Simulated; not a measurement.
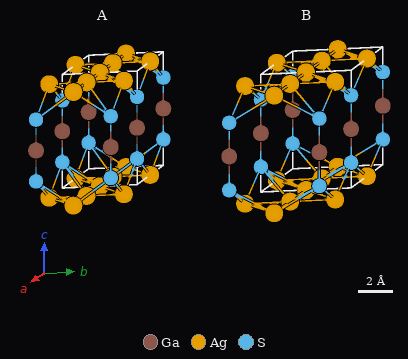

Two geometries of crystalline GaAg3S2 (a generated structure, set up in P6/mmm) (coarse preliminary run), drawn at one scale. One is the start of a relaxation, the other its converged end. A ball-and-stick model of the cell of the calculation, repeated 2 × 1 × 1 with one cell outlined, seen slightly off an axis.

Theory: DFT PBE, scalar-relativistic, plane waves, PAW. Settings: plane-wave cutoff 420 eV; k-point mesh 6 × 6 × 4; occupations gaussian; smearing width 0.1 eV; no spin polarisation; cell and atoms relaxed; force threshold 0.04 eV/Å; at most 70 steps.

Which of the two is the end point?

Answer. Structure B is the relaxed one. The energy falls by 1056 meV per atom in 8 accepted moves (10 points after the start). The largest force component goes from 2.6 to 0.0049 eV/Å. Pressure: 41.61 GPa at the start and 0.07 GPa at the end. The SCF was repeated twice at an unchanged geometry on a basis and grid sized afresh for the cell, which shifted the energy by 26.1 meV per atom at most. The largest moves relative to the cell, 0.11 Å, are those of S atoms. Ga and Ag stay in place. Cell: a = b 4.575 → 5.522 Å (+20.7 %), c 7.117 → 7.373 Å (+3.6 %). Volume +50.9 %. Some distances before and after: Ag–Ag 2.288 → 2.761 Å, Ag–S 2.803 → 3.178 Å, Ga–S 1.938 → 2.113 Å. The space group stays P6/mmm (No. 191). Cost: 64 s on 1 thread of AMD EPYC 7R13 Processor (Zen 3), with other jobs on the host, peak memory 0.59 GiB.
